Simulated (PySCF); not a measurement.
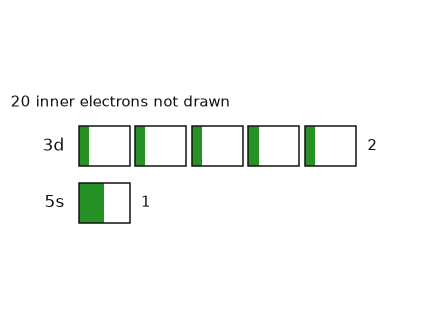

Fig. 1: The outer shells of the nominal configuration: a box for each of the 2l + 1 orbitals, shaded by the share of the shell that is filled, with the electron count at the right.

# V: atomic calculation

System: V, configuration 1s2 2s2 2p6 3s2 3p6 3d2 4s2 5s1, multiplicity 4.
Method: unrestricted M06-L, x2c-TZVPPall plus 1 even-tempered diffuse shell per l, spin-free X2C-1e, Gaussian nucleus (PySCF).

## The input
```python
from pyscf import gto, scf, dft, mp, cc
import basis_set_exchange as bse
mol = gto.M(atom="V 0 0 0", charge=0, spin=3, symmetry="D2h",
            basis=gto.basis.parse(bse.get_basis("x2c-TZVPPall", elements=["V"], fmt="nwchem", augment_diffuse=1)),
            nucmod="G")
mf = dft.UKS(mol, xc="M06L").sfx2c1e()
mf.irrep_nelec = {'Ag': (6, 4), 'B1g': (1, 0), 'B1u': (2, 2), 'B2u': (2, 2), 'B3u': (2, 2)}
mf.kernel()
```

The script is an equivalent of what the driver set up; the driver started from orbitals of its own, so the log can be shorter than this script's would be, and it computed the properties (radii, ⟨L²⟩, response) afterwards. It held the occupations shell by shell, which the script's counts by irreducible representation don't always enforce.

## Log (extracts)
```
damping factor = 0
level_shift factor = 0
DIIS = <class 'pyscf.scf.diis.CDIIS'>
diis_start_cycle = 1
diis_space = 10
diis_damp = 0
SCF conv_tol = 1e-09
SCF conv_tol_grad = None
number electrons alpha = 13  beta = 10
XC functionals = M06L
    Y. Zhao and D. G. Truhlar.,  J. Chem. Phys. 125, 194101 (2006)
    Y. Zhao and D. G. Truhlar.,  J. Chem. Phys. 125, 194101 (2006)
    Y. Zhao and D. G. Truhlar.,  Theor. Chem. Acc. 120, 215 (2008)
cycle= 1 E= -948.75912795578  delta_E= -0.00871  |g|= 0.0164  |ddm|= 0.835
cycle= 2 E= -948.756897666651  delta_E= 0.00223  |g|= 0.0482  |ddm|= 0.856
cycle= 3 E= -948.757842945492  delta_E= -0.000945  |g|= 0.0135  |ddm|= 1.48
cycle= 4 E= -948.756868609266  delta_E= 0.000974  |g|= 0.0122  |ddm|= 0.523
cycle= 5 E= -948.753330037682  delta_E= 0.00354  |g|= 0.023  |ddm|=  1.1
cycle= 6 E= -948.754840617131  delta_E= -0.00151  |g|= 0.0213  |ddm|= 0.412
cycle= 7 E= -948.744136397677  delta_E= 0.0107  |g|= 0.0312  |ddm|= 2.46
cycle= 8 E= -948.753657823339  delta_E= -0.00952  |g|= 0.0228  |ddm|= 2.16
cycle= 9 E= -948.757455887898  delta_E= -0.0038  |g|= 0.0115  |ddm|= 1.33
cycle= 10 E= -948.757991984147  delta_E= -0.000536  |g|= 0.0147  |ddm|= 0.271
[... 85 cycles left out ...]
cycle= 46 E= -948.847296676963  delta_E= 0.00447  |g|= 0.17  |ddm|= 1.88
cycle= 47 E= -948.865625667726  delta_E= -0.0183  |g|= 0.13  |ddm|= 1.85
cycle= 48 E= -948.856826900689  delta_E= 0.0088  |g|= 0.0839  |ddm|= 1.31
cycle= 49 E= -948.77874095842  delta_E= 0.0781  |g|= 0.308  |ddm|= 1.93
cycle= 50 E= -948.767944977183  delta_E= 0.0108  |g|= 0.328  |ddm|= 1.31
cycle= 51 E= -948.874387789843  delta_E= -0.106  |g|= 0.0864  |ddm|= 1.93
cycle= 52 E= -948.861059733821  delta_E= 0.0133  |g|= 0.0628  |ddm|= 1.32
cycle= 53 E= -948.758097107771  delta_E= 0.103  |g|= 0.347  |ddm|= 1.86
cycle= 54 E= -948.768221512192  delta_E= -0.0101  |g|= 0.342  |ddm|= 1.22
cycle= 55 E= -948.762325424672  delta_E= 0.005
```

## What the run reported

```tsv
quantity	value
outcome	not converged
total energy	−948.911284 hartree
⟨S²⟩	4.006
⟨L²⟩	10.85
SCF iterations	170
hardware	1 CPU thread, shared host
CPU time	85 s (integrals apart)
```

## What went wrong

The run did not meet its convergence test in 170 iterations, so its last values are not results. This is not the ground configuration of the species. ⟨L²⟩ departs from that of the intended term, so the determinant mixes terms. To bear in mind: populations left the configuration by 0.58 electrons.
